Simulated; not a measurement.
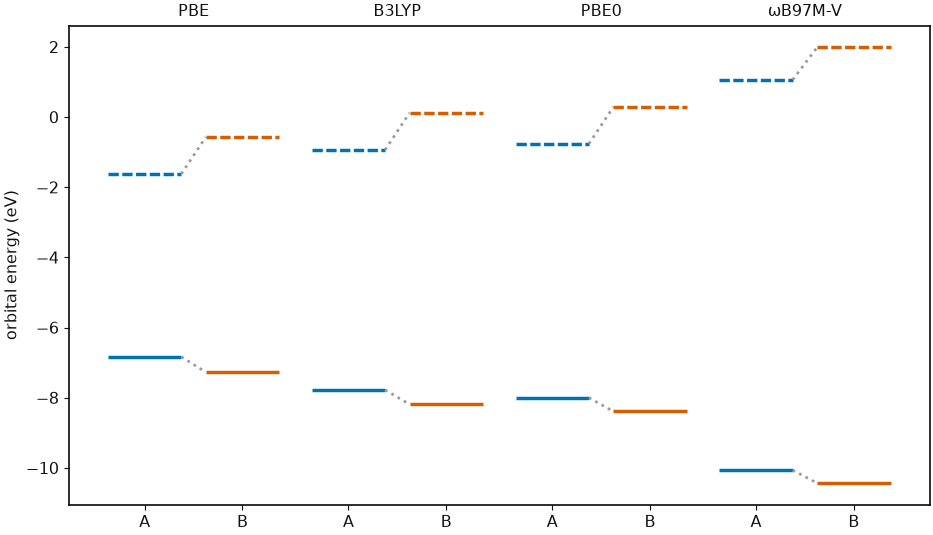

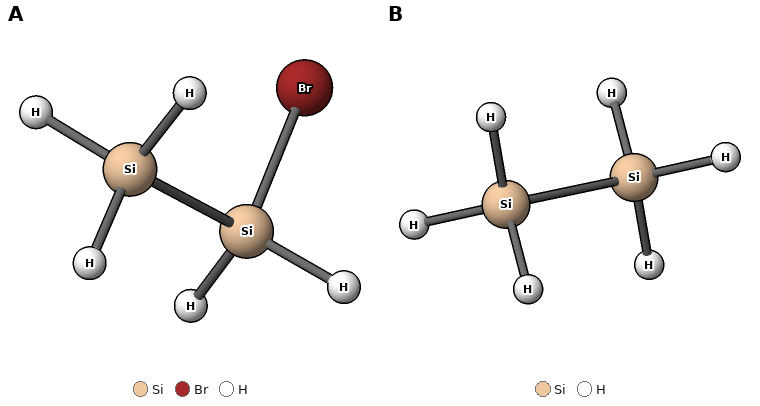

One change: A, Si₂H₅Br (SMILES [SiH3][SiH2]Br), becomes B, Si₂H₆ (SMILES [SiH3][SiH3]). Br on Si is replaced by H. HOMO (solid) and LUMO (dashed) computed in def2-TZVPP at PBE0-D4/def2-TZVP geometries, both minima by their frequencies, gas phase. Empty levels above zero depend strongly on the basis.

> What does the change do to HOMO and LUMO?

PBE: the HOMO falls by 0.44 eV, the LUMO rises by 1.05 eV, and the separation goes from 5.21 to 6.70 eV. B3LYP: the HOMO falls by 0.41 eV, the LUMO rises by 1.05 eV, and the separation goes from 6.84 to 8.31 eV. PBE0: the HOMO falls by 0.39 eV, the LUMO rises by 1.05 eV, and the separation goes from 7.24 to 8.68 eV. ωB97M-V: the HOMO falls by 0.37 eV, the LUMO rises by 0.92 eV, and the separation goes from 11.13 to 12.42 eV.

> Do the functionals agree on the effect?

They agree on the direction for both levels; the HOMO shift lies between −0.44 and −0.37 eV and the LUMO shift between 0.92 and 1.05 eV, while the separations themselves differ by up to 5.9 eV between functionals.
